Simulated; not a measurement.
# A bilayer of two PtS₂ sheets of the 1T type, the upper one turned by 180 degrees about the normal: a line through a two-coordinate scan

Program: an electronic-structure code. Level of theory: DFT PBE+D3(BJ), scalar-relativistic, plane waves, PAW. These are calculated values, not measurements.

## Step 1: Starting point

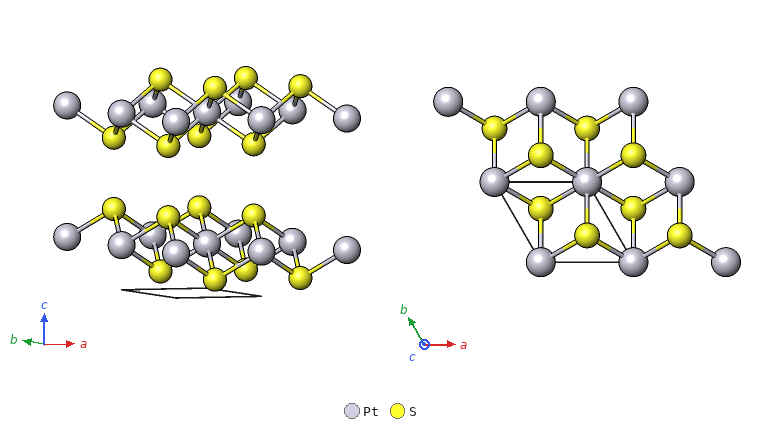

The starting structure, seen from the side (left, normal up) and from above (right) (platinum light grey, sulfur yellow; 2×2 surface cells, with atoms on the cell's edges repeated; the outline under the slab is one cell, and the vacuum is left out).

As a file:

```cif
data_structure
_symmetry_space_group_name_H-M 'P 1'
_symmetry_Int_Tables_number 1
_cell_length_a 3.5412
_cell_length_b 3.5412
_cell_length_c 22.4678
_cell_angle_alpha 90.000
_cell_angle_beta 90.000
_cell_angle_gamma 120.000
_cell_volume 244.01
loop_
_atom_site_label
_atom_site_type_symbol
_atom_site_fract_x
_atom_site_fract_y
_atom_site_fract_z
_atom_site_occupancy
Pt1 Pt 0.00000 0.00000 0.25556 1
S1 S 0.33333 0.66667 0.31084 1
S2 S 0.66667 0.33333 0.20029 1
Pt2 Pt 0.00000 0.00000 0.49697 1
S3 S 0.66667 0.33333 0.55225 1
S4 S 0.33333 0.66667 0.44169 1
```

This is the start of the line's first point, built on a substrate relaxed beforehand with the same method.

## Step 2: The scan

Atoms count from 1 in the order of the input.

The upper layer of a bilayer is slid along a line and lifted, both layers rigid.

The axes are (1) slide of the upper layer along the long diagonal of the hexagonal surface cell, from S6 above S2: 9 values from 0.00 to 5.45 Å, periodic; (2) distance between the facing planes of atoms: 6 values from 2.94 to 4.74 Å.

Nothing else is relaxed. Energies count from the two layers apart. Points are written as (first, second).

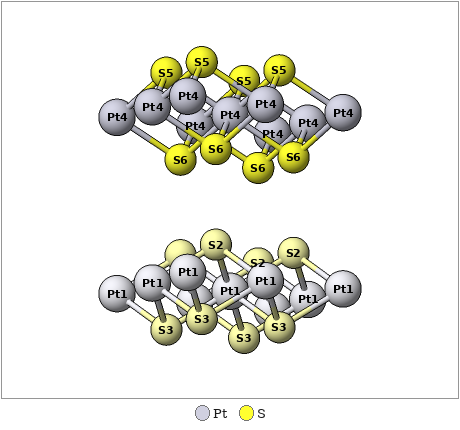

The geometry at (0.00 Å, 2.94 Å). Rings mark the moved atoms.

## Step 3: The run at (0.00 Å, 2.94 Å)

The cell repeats along c, and a dipole correction in the vacuum removes the field between the copies.

Contents of input.yaml:

```yaml
crystal:
  lattice:
    - [3.541233461, 0.0, 0.0]
    - [-1.7706167305, 3.066798138, 0.0]
    - [0.0, 0.0, 22.4677893888]
  atoms:
    - { symbol: Pt, position: [0.0, 0.0, 0.2555635202] }
    - { symbol: S, position: [0.3333333333, 0.6666666667, 0.3108403134] }
    - { symbol: S, position: [0.6666666667, 0.3333333333, 0.200286727] }
    - { symbol: Pt, position: [1.0, 1.0, 0.4969711015] }
    - { symbol: S, position: [0.6666666667, 0.3333333333, 0.5522478947] }
    - { symbol: S, position: [0.3333333333, 0.6666666667, 0.4416943084] }
basis:
  ecutwfc: 420
kpoints:
  mp_grid: { grid: [9, 9, 1] }
hamiltonian:
  xc: pbe
  dispersion: d3bj
scf:
  occupations: { method: gaussian, width: 0.05 }
output:
  forces: true
  eigenvalues: true
efield:
  axis: 3
  dipole_correction: true
  ramp_width: 0.04
```

Run with:

```sh
$ dft run input.yaml --threads 1 --pin off --max-ram 3072MiB --backend cpu --events-out ev --progress --plain --runs-dir out
```

**Question.** How long does this run take on 1 thread of Intel Xeon 6975P-C (Granite Rapids), shared host, and how much memory does it need?

About 7.6 s, with a peak of 0.47 GiB.
